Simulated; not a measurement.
**CH5AlN2O: density, localisation and related maps**

```xyz
10

N     0.3432   -0.7128    1.5861
C     0.2544   -0.9021    0.3301
O     0.4923   -2.1371   -0.1755
N    -0.0645   -0.0092   -0.6875
Al   -0.4717    1.7483   -0.6344
H     0.1442    0.2507    1.8563
H     0.7050   -2.6939    0.5902
H    -0.0507   -0.4781   -1.5919
H    -0.4931    2.4767    0.7641
H    -0.7761    2.4063   -2.0346
```

The calculation used RKS B3LYP-D4/def2-SVP.

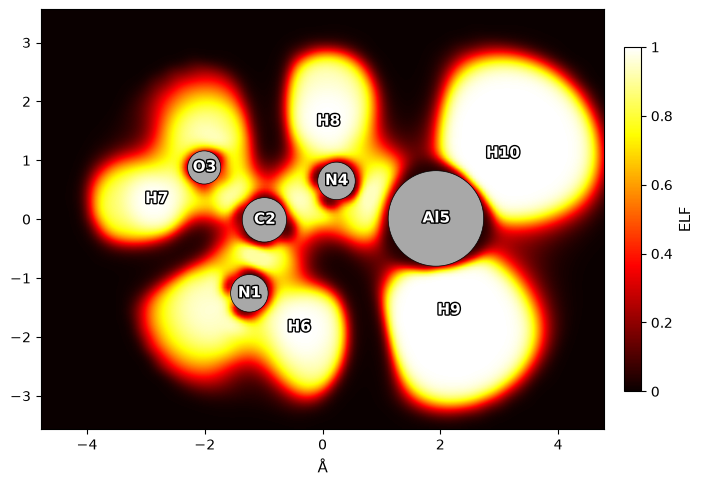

Figure 1. Electron localisation function on the molecular plane. Grey discs cover the atomic cores.

Question: Interpret the plot.

Answer: The plane passes through N, C, O, Al and H nuclei.
C–N (1.27 Å): the ELF peaks at about 0.90 between the atoms, as expected for localised, covalent bonding.
C–O (1.36 Å): the ELF peaks at about 0.90 between the atoms, as expected for a shared but strongly polarised pair.
Al–N (1.80 Å): the ELF peaks at about 0.95 between the atoms.
O–H (0.97 Å): the ELF climbs to about 1 towards the hydrogen, as it does in any bond to H; a covalent bond by its length.
C–N (1.39 Å): the ELF peaks at about 0.95 between the atoms, as expected for a covalent bond.
The ELF also peaks beside N1 and O3, away from the bonds: lone-pair regions.

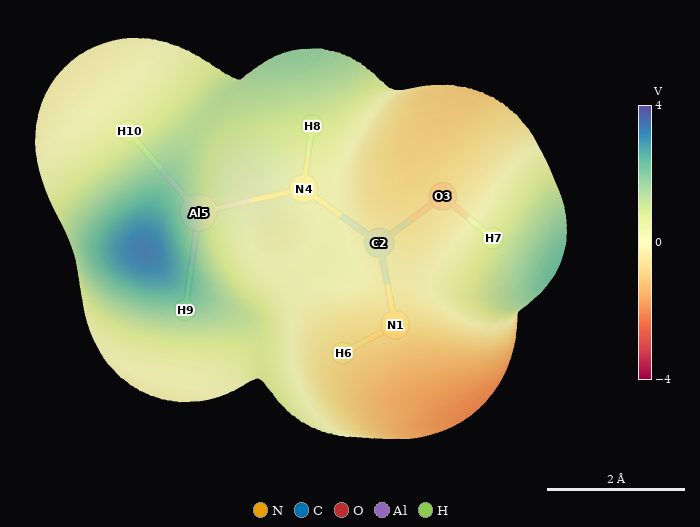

Figure 2. The molecular electrostatic potential painted on the density surface at 0.002 e/bohr³, seen at a tilt; red is negative and blue positive.

Question: Which sites attract a positive test charge, and which a negative one?

Answer: A positive charge is drawn to the negative regions and a negative charge to the positive ones. The most negative region (about −2.0 V, or −46 kcal/mol for a unit charge) lies over N1, the most positive (about +3.3 V, or +76 kcal/mol for a unit charge) over Al5. N1 is a likely acceptor of a hydrogen bond.

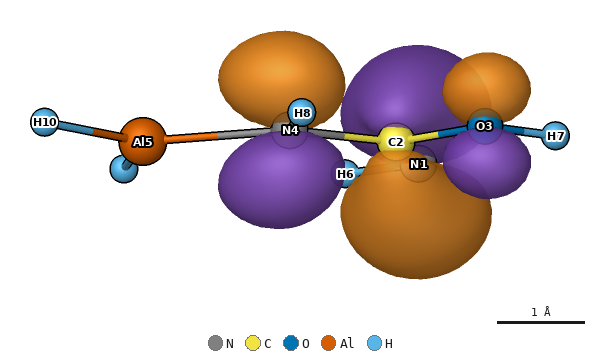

Figure 3. The HOMO at ±0.15 Å⁻³ᐟ² (orange and purple are the two phases), seen from one side.

Question: Describe this orbital and give its energy.

Answer: It lies mainly on N1 (about 50 %), N4 (about 20 %), C2 (about 15 %) and O3 (about 10 %); it changes sign across the molecular plane (π type); π-antibonding (a node) across C2–O3 and C2–N4. Its energy is −6.66 eV.

Run time: the B3LYP-D4/def2-SVP relaxation behind this (10 atoms in its input) took 13 s (wall time) on 2 threads of Intel Xeon 6975P-C (Granite Rapids), with a peak memory of 0.22 GiB. Command: `dft run input.yaml --threads 2 --pin off --max-ram 3072MiB --backend cpu --events-out ev --progress --plain --runs-dir out`. The host was shared with other jobs. The program was a development build.
